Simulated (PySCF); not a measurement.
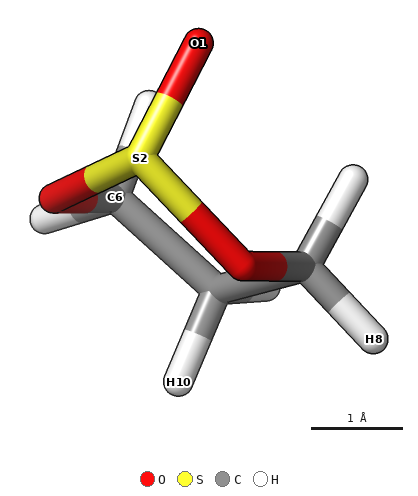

Fig. 1: The input geometry (stick view, seen at an oblique angle; atoms are numbered from 1 in the order of the input). Bond lengths as drawn: C–C 1.52 Å, C–H 1.10 Å, C–O 1.43 Å and O–S 1.47 to 1.65 Å.

# NMR shielding calculation, with input and output: C$_{3}$H$_{6}$O$_{3}$S

The run: NMR shielding calculation of C$_{3}$H$_{6}$O$_{3}$S, SMILES O=S1OCCCO1. Method and program: GIAO PBE0/pcSseg-1 NMR shielding, non-relativistic, gas phase (PySCF 2.14.0).

The geometry comes from this level: PBE0-D3(BJ)/def2-SVP. Figures and captions count atoms from 1; the log counts them from 0 in places.

**Output**
```
coarse grid: 11864 points
cycle   1  E = -740.8927843391  dE =  1.425e+00  |g| = 1.049e+00  |ddm| = 3.484e+00
cycle   2  E = -740.4235127088  dE =  4.693e-01  |g| = 1.879e+00  |ddm| = 2.102e+00
cycle   3  E = -741.0621364178  dE = -6.386e-01  |g| = 3.967e-01  |ddm| = 1.580e+00
cycle   4  E = -741.0906284530  dE = -2.849e-02  |g| = 9.848e-02  |ddm| = 3.419e-01
cycle   5  E = -741.0922348517  dE = -1.606e-03  |g| = 2.005e-02  |ddm| = 7.203e-02
cycle   6  E = -741.0923120823  dE = -7.723e-05  |g| = 6.395e-03  |ddm| = 1.768e-02
cycle   7  E = -741.0923214513  dE = -9.369e-06  |g| = 8.783e-04  |ddm| = 5.080e-03
final grid: 111232 points
cycle   8  E = -741.1685273218  dE = -2.353e-05  |g| = 1.225e-02  |ddm| = 2.356e-02
cycle   9  E = -741.1685019844  dE =  2.534e-05  |g| = 1.694e-02  |ddm| = 1.907e-02
cycle  10  E = -741.1685551920  dE = -5.321e-05  |g| = 1.277e-03  |ddm| = 1.136e-02
cycle  11  E = -741.1685554885  dE = -2.964e-07  |g| = 2.815e-04  |ddm| = 1.136e-03
cycle  12  E = -741.1685555003  dE = -1.186e-08  |g| = 1.591e-04  |ddm| = 2.920e-04
cycle  13  E = -741.1685555047  dE = -4.366e-09  |g| = 4.135e-05  |ddm| = 1.377e-04
cycle  14  E = -741.1685555050  dE = -3.254e-10  |g| = 8.668e-06  |ddm| = 3.482e-05
```

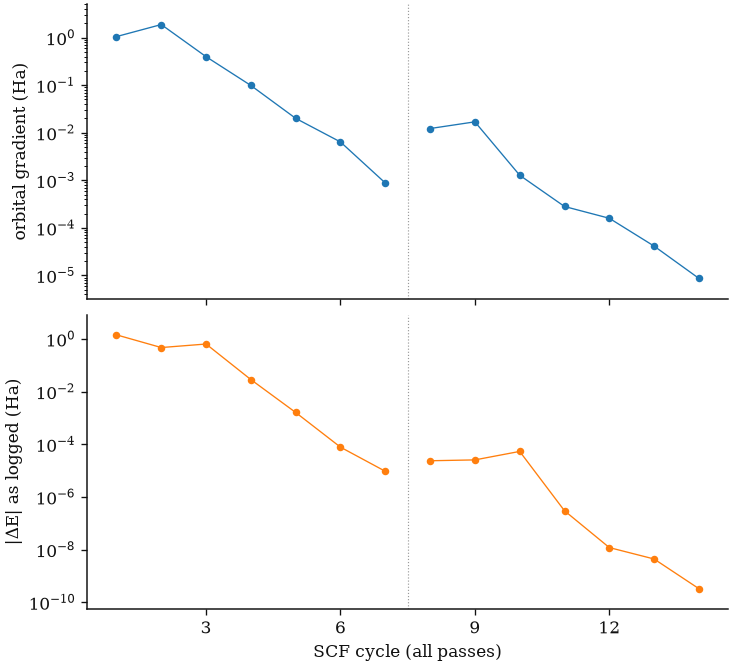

Fig. 2: Convergence of the self-consistent field: orbital gradient and size of the energy change against the SCF cycle. The dotted line marks the change from a coarse to the final integration grid. The first 7 cycles use a coarse grid, the final grid takes over at cycle 8, and the field converges after 14 cycles in all.

```
converged SCF energy = -741.1685555050

GIAO shielding tensors (ppm)
atom      isotropic    diamagn.    paramagn.     s11        s22        s33       span
  0 O       77.328     398.486    -321.158    -59.040     17.726    273.299    332.340
  1 S       -3.747    1050.581   -1054.329   -233.853    -15.417    238.028    471.881
  2 O      152.422     400.324    -247.901     -2.535    188.401    271.402    273.937
  3 C      128.198     246.543    -118.345     99.349    124.965    160.281     60.932
  4 C      155.650     249.174     -93.525    145.312    155.385    166.252     20.940
  5 C      128.549     246.650    -118.101     99.685    125.472    160.491     60.805
  6 O      152.328     400.339    -248.011     -2.712    188.092    271.604    274.317
  7 H       27.584      28.940      -1.356     22.880     26.396     33.477     10.597
  8 H       26.248      30.614      -4.366     22.990     25.488     30.264      7.274
  9 H       28.758      30.182      -1.423     25.401     27.267     33.607      8.206
 10 H       30.288      30.343      -0.055     26.927     27.044     36.894      9.967
 11 H       27.602      28.970      -1.367     22.887     26.404     33.517     10.630
 12 H       26.218      30.650      -4.432     22.953     25.512     30.189      7.236
```

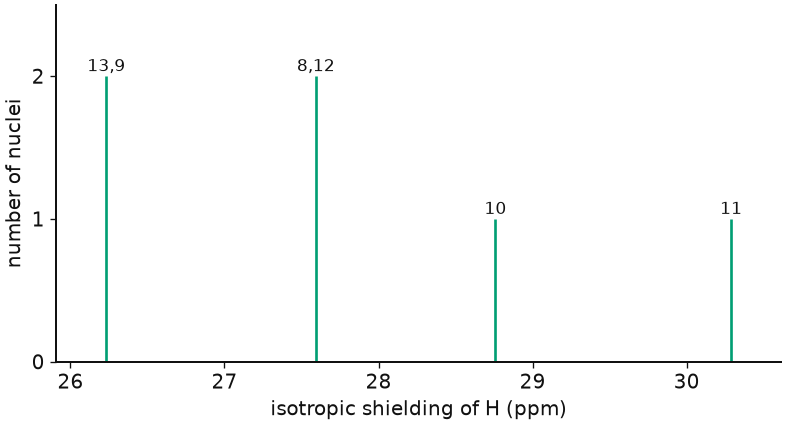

Fig. 3: Isotropic shieldings of the hydrogen nuclei in this fixed geometry, labelled by atom number; shielding grows to the right, so chemical shift grows to the left. The least shielded is H13 (26.2 ppm), the most shielded H11 (30.3 ppm).

This output came from the following input.

**Input**
```
{"job": {"xc": "PBE0", "basis": "pcSseg-1", "kind": "nmr", "pop": false}, "charge": 0, "multiplicity": 1}
O      2.275923    -0.798155     0.452922
S      1.776004    -0.505586    -0.896055
O      1.127679     1.015946    -0.855124
C      0.199192     1.241351     0.209710
C     -1.004668     0.324487     0.062173
C     -0.578475    -1.133310    -0.000961
O      0.351800    -1.328910    -1.069943
H     -0.079900     2.301187     0.133318
H      0.707637     1.083639     1.176269
H     -1.545767     0.582735    -0.862266
H     -1.693856     0.475617     0.908181
H     -1.422577    -1.800128    -0.223287
H     -0.117378    -1.458387     0.947336
```

The first line tells a small driver script what to run in PySCF; the rest is the geometry in Å.

Launched with:
```bash
OMP_NUM_THREADS=1 python <driver script> task.json out
```

**Summary**

```csv
quantity,value
outcome,converged
total energy,−741.168556 hartree
HOMO,−8.19 eV
LUMO,−0.05 eV
dipole moment,3.20 D
"isotropic shielding, O",77.3 to 152.4 ppm
"isotropic shielding, S",−3.7 ppm
"isotropic shielding, C",128.2 to 155.7 ppm
"isotropic shielding, H",26.2 to 30.3 ppm
hardware,"1 CPU thread, shared host"
wall time,14 s
peak memory,0.9 GiB
```

Hardware: one thread of Arm Neoverse V1. The machine was shared with other jobs.
